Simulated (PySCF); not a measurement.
Property calculation, with input and output: C3H4F2

- system: C3H4F2, SMILES CC(F)=CF
- method: HF/cc-pVDZ, RHF (PySCF 2.14.0)

The geometry comes from this level: PBE0-D4/def2-TZVP.

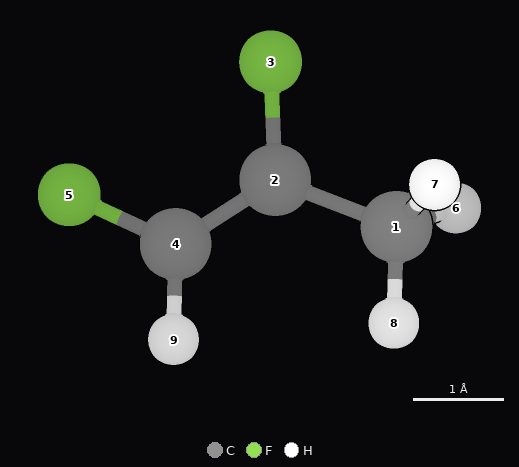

*The structure (ball-and-stick view, seen at a tilt; atoms are numbered from 1 in the order of the input).*

Bond lengths as drawn: C–C 1.32 to 1.48 Å, C–F 1.33 to 1.34 Å and C–H 1.08 to 1.09 Å.

Input file (job.py)
```python
import numpy
from pyscf import gto, scf, lo

molecule = gto.M(
    atom='geometry.xyz',
    max_memory=40,
    basis='cc-pvdz',
    charge=0,
    spin=0,
    verbose=3,
)

myscf = molecule.RHF()
myscf.conv_tol = 1e-08
myscf.max_cycle = 60
myscf.direct_scf_tol = 1e-10
myscf.kernel()

etot = myscf.e_tot
print('Final energy', etot)
myscf.analyze()
quad = myscf.quad_moment()
occ = myscf.mo_coeff[:, myscf.mo_occ > 0]
iaos = lo.vec_lowdin(lo.iao.iao(molecule, occ), myscf.get_ovlp())
c = iaos.T @ myscf.get_ovlp() @ occ
pop_iao, q_iao = scf.hf.mulliken_pop(lo.iao.reference_mol(molecule), (c * myscf.mo_occ[myscf.mo_occ > 0]) @ c.T, numpy.eye(c.shape[0]), verbose=0)
print('IAO charges', numpy.round(q_iao, 4))
```

File geometry.xyz
```
9
C3H4F2
C      0.766000    -0.538500     0.678800
C      0.118800     0.302000    -0.350000
F      0.973700     0.962100    -1.142100
C     -1.184900     0.440400    -0.533100
F     -1.690600     1.221500    -1.488200
H      1.405700    -1.291600     0.210700
H      1.392600     0.072900     1.333800
H      0.016700    -1.045800     1.286400
H     -1.924000    -0.065400     0.072700
```

Run on 1 thread of Arm Neoverse V1, 24 GiB of memory available, shared host.

Run as:
```bash
OMP_NUM_THREADS=1 python job.py
```

What the program printed
```
converged SCF energy = -314.787640892228
Final energy -314.7876408922275
**** MO energy ****
MO #1   energy= -26.3110507449011  occ= 2
MO #2   energy= -26.3075483696522  occ= 2
MO #3   energy= -11.3323216214081  occ= 2
MO #4   energy= -11.3218825553009  occ= 2
MO #5   energy= -11.2564486783786  occ= 2
MO #6   energy= -1.63694498976337  occ= 2
MO #7   energy= -1.62161825154713  occ= 2
MO #8   energy= -1.09328441350696  occ= 2
MO #9   energy= -0.972559634606712 occ= 2
MO #10  energy= -0.827626133237092 occ= 2
MO #11  energy= -0.752960877711263 occ= 2
MO #12  energy= -0.735509547751466 occ= 2
MO #13  energy= -0.706679520132353 occ= 2
MO #14  energy= -0.675240832407203 occ= 2
MO #15  energy= -0.674494407314844 occ= 2
MO #16  energy= -0.596299700138697 occ= 2
MO #17  energy= -0.585958312860127 occ= 2
MO #18  energy= -0.574192361658257 occ= 2
MO #19  energy= -0.553957408298855 occ= 2
MO #20  energy= -0.36613697072769  occ= 2
MO #21  energy= 0.177420186814451  occ= 0
MO #22  energy= 0.182477169109784  occ= 0
MO #23  energy= 0.211387518026388  occ= 0
MO #24  energy= 0.262538129842103  occ= 0
MO #25  energy= 0.264544806728261  occ= 0
MO #26  energy= 0.292524491912069  occ= 0
MO #27  energy= 0.374011494545141  occ= 0
MO #28  energy= 0.453620151387748  occ= 0
MO #29  energy= 0.591354907965899  occ= 0
MO #30  energy= 0.594984378236562  occ= 0
MO #31  energy= 0.608979644322067  occ= 0
MO #32  energy= 0.652504522074084  occ= 0
MO #33  energy= 0.709800609246701  occ= 0
MO #34  energy= 0.738826475425683  occ= 0
MO #35  energy= 0.768074332145571  occ= 0
MO #36  energy= 0.781858510217909  occ= 0
MO #37  energy= 0.818095575603257  occ= 0
MO #38  energy= 0.851707241405381  occ= 0
MO #39  energy= 0.867937005809134  occ= 0
MO #40  energy= 0.902841256445825  occ= 0
MO #41  energy= 0.915158345791124  occ= 0
MO #42  energy= 0.939745330158952  occ= 0
MO #43  energy= 1.01347096007265   occ= 0
MO #44  energy= 1.09090157157646   occ= 0
MO #45  energy= 1.20918632552045   occ= 0
MO #46  energy= 1.26147884347549   occ= 0
MO #47  energy= 1.28476370495612   occ= 0
MO #48  energy= 1.33600013436627   occ= 0
MO #49  energy= 1.37834489482744   occ= 0
MO #50  energy= 1.44867468085753   occ= 0
MO #51  energy= 1.52725474645189   occ= 0
MO #52  energy= 1.56201256962035   occ= 0
MO #53  energy= 1.608787722716     occ= 0
MO #54  energy= 1.62754098509187   occ= 0
MO #55  energy= 1.64556171586449   occ= 0
MO #56  energy= 1.66882303682797   occ= 0
MO #57  energy= 1.73157623198675   occ= 0
MO #58  energy= 1.73700923988823   occ= 0
MO #59  energy= 1.84658463233114   occ= 0
MO #60  energy= 1.85104068287563   occ= 0
MO #61  energy= 1.88374213583065   occ= 0
MO #62  energy= 1.91748419835911   occ= 0
MO #63  energy= 1.95659382053192   occ= 0
MO #64  energy= 1.96010820895933   occ= 0
MO #65  energy= 2.00596026970248   occ= 0
MO #66  energy= 2.06944982517255   occ= 0
MO #67  energy= 2.16618162849062   occ= 0
MO #68  energy= 2.18644625650209   occ= 0
MO #69  energy= 2.23382057038479   occ= 0
MO #70  energy= 2.33154012678406   occ= 0
MO #71  energy= 2.37707192445434   occ= 0
MO #72  energy= 2.45501766509279   occ= 0
MO #73  energy= 2.53649841975681   occ= 0
MO #74  energy= 2.66117395512369   occ= 0
MO #75  energy= 2.69549546374227   occ= 0
MO #76  energy= 2.7365367232761    occ= 0
MO #77  energy= 2.78043502671239   occ= 0
MO #78  energy= 2.79202514445353   occ= 0
MO #79  energy= 2.85422991582683   occ= 0
MO #80  energy= 3.15152083952647   occ= 0
MO #81  energy= 3.98196481895738   occ= 0
MO #82  energy= 4.00101014920992   occ= 0
MO #83  energy= 4.00814607743833   occ= 0
MO #84  energy= 4.03635224730237   occ= 0
MO #85  energy= 4.15204179772937   occ= 0
MO #86  energy= 4.26689918460459   occ= 0
MO #87  energy= 4.28116882765558   occ= 0
MO #88  energy= 4.49257950546101   occ= 0
MO #89  energy= 4.50040509116585   occ= 0
MO #90  energy= 4.69001702889083   occ= 0
 ** Mulliken atomic charges  **
charge of    0C =     -0.25556
charge of    1C =      0.30166
charge of    2F =     -0.31386
charge of    3C =      0.15320
charge of    4F =     -0.30432
charge of    5H =      0.10361
charge of    6H =      0.10362
charge of    7H =      0.10029
charge of    8H =      0.11135
Dipole moment(X, Y, Z, Debye): -0.00888, -2.00332,  2.43395
Traceless quadrupole moment (Debye*A):

IAO charges [-0.3814  0.3035 -0.3146  0.1235 -0.3088  0.1443  0.1443  0.1398  0.1493]
```

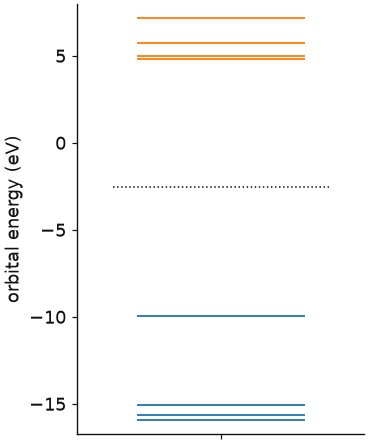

*Orbital energies near the frontier; the dotted line parts filled from empty levels, and levels within 0.02 eV of each other stand side by side.*

Highest filled −9.96 eV, lowest empty 4.83 eV, 14.79 eV apart.

Results in brief

| quantity | value |
| --- | --- |
| outcome | converged |
| total energy | −314.787641 hartree |
| basis functions | 90 |
| HOMO | −9.96 eV |
| LUMO | 4.83 eV |
| dipole moment | 3.15 D |
| wall time | 6.9 s |
| peak memory | 0.12 GiB |
